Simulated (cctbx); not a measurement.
# Structure factors of Cu₃Pd: free atoms against the crystal

Cu₃Pd (space group Pm3̄m, No. 221), a = 3.729 Å. Static structure factors of the conventional cell, from a density by PBE in GPAW (a 450 eV cutoff and 6 × 6 × 6 k-points), are set against those of free spherical atoms at the same places. The cell and the atoms were relaxed with PBE first. The right panel gives the relative changes of the structure factors for X-rays and for electrons, without the weakest reflections.

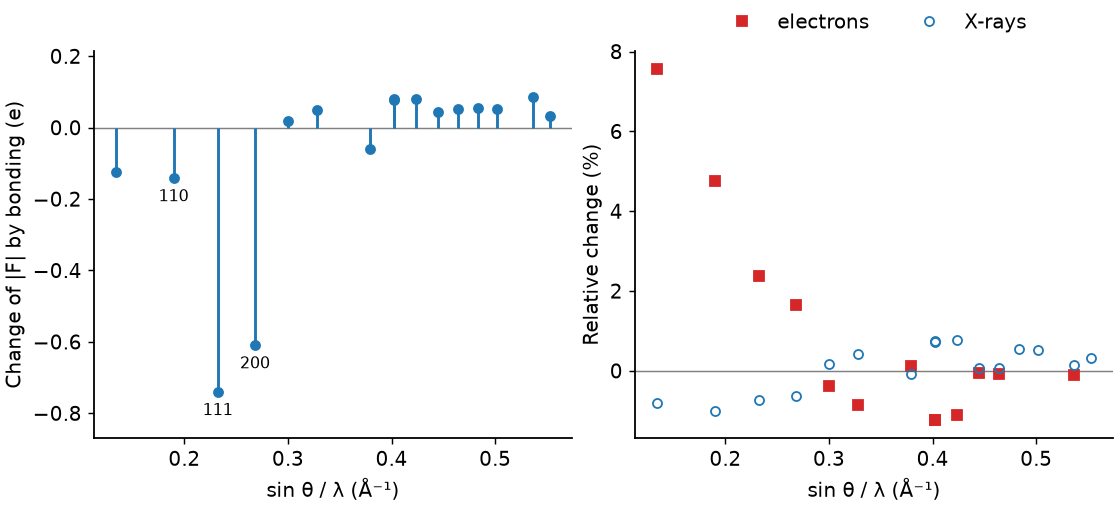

Among the reflections shown the largest change is on 111: |F| goes from 101.84 to 101.10 e, a change of −0.7 %. Past 0.38 Å⁻¹ no reflection shown changes by more than 0.09 e. The outer electrons, which bonding moves, are spread out in space, so they scatter to low angles; the compact cores rule the rest. Electrons feel the nuclei and the electrons together, and at low angles the two nearly cancel, so the same change of density weighs more: for electrons the structure factor of 100 changes by 7.6 %, for X-rays by −0.8 %.

| reflection | d (Å) | free atoms (e) | crystal (e) | change (e) |
| --- | --- | --- | --- | --- |
| 100 | 3.729 | 15.35 | 15.22 | −0.125 |
| 110 | 2.637 | 14.06 | 13.92 | −0.141 |
| 111 | 2.153 | 101.84 | 101.10 | −0.740 |
| 200 | 1.865 | 95.85 | 95.24 | −0.609 |
| 210 | 1.668 | 11.80 | 11.82 | 0.019 |
| 211 | 1.522 | 11.36 | 11.41 | 0.050 |
| 220 | 1.319 | 79.15 | 79.09 | −0.059 |
| 300 | 1.243 | 10.53 | 10.61 | 0.080 |

The run says nothing on whether this crystal structure is the stable one.

Values given without a source come from calculations.

Wall times in the study that this comes from, which may hold more runs than are used here (Cu3Pd), on shared hosts:

| program | run | level | atoms | k-mesh | cutoff | hardware | wall time |
| --- | --- | --- | --- | --- | --- | --- | --- |
| GPAW | SCF and density | PBE | 4 | 6×6×6 | 450 eV | 4 MPI ranks of Arm Neoverse N1 | 14 s |
| cctbx | structure factors | – | – | – | – | 1 thread of Arm Neoverse N1 | 0.4 s |

Each time is that of one step. Some steps read the files of earlier runs, which need not all be listed here.
